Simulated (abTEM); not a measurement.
# Cu₃Ge seen along [100] in a scanning transmission electron microscope

Cu₃Ge in the orthorhombic space group Pmmn, a = 4.238 Å, b = 5.342 Å and c = 4.597 Å. Multislice simulation (abTEM) with 200 keV electrons focused to a probe of 25 mrad half-angle, through 17 Å of crystal along [100], with the atoms at rest. The potential is that of free atoms plus the change by bonding from a PBE density from GPAW (a 450 eV cutoff and 6 × 5 × 5 k-points). The annular bright-field detector collects from 12 to 25 mrad. Symbols in the lower left quarter mark the atom columns.

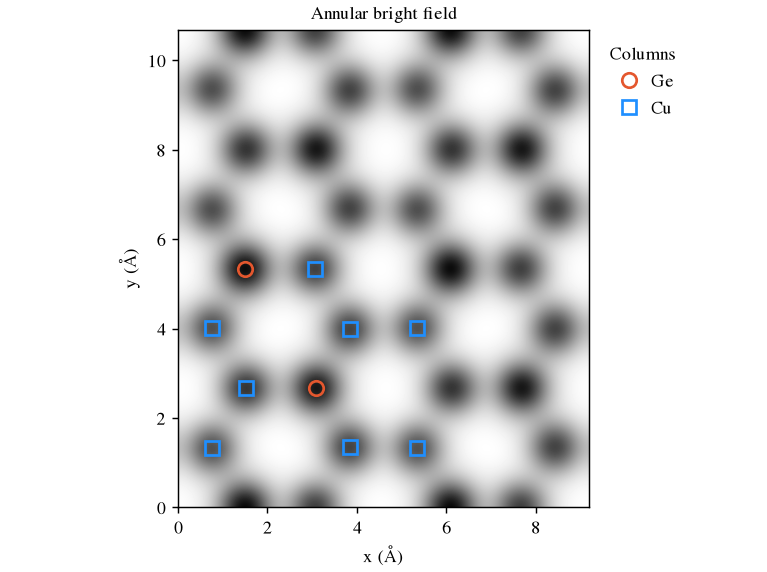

In the annular bright field atoms are dark: the Ge column lies about 13 % under the open gap, Cu (a) about 11 % and Cu (b) about 10 %.

The run says nothing on whether this crystal structure is the stable one.

Run time: 18 s on 1 thread of Arm Neoverse V1, shared host (abTEM, STEM image, Cu3Ge).
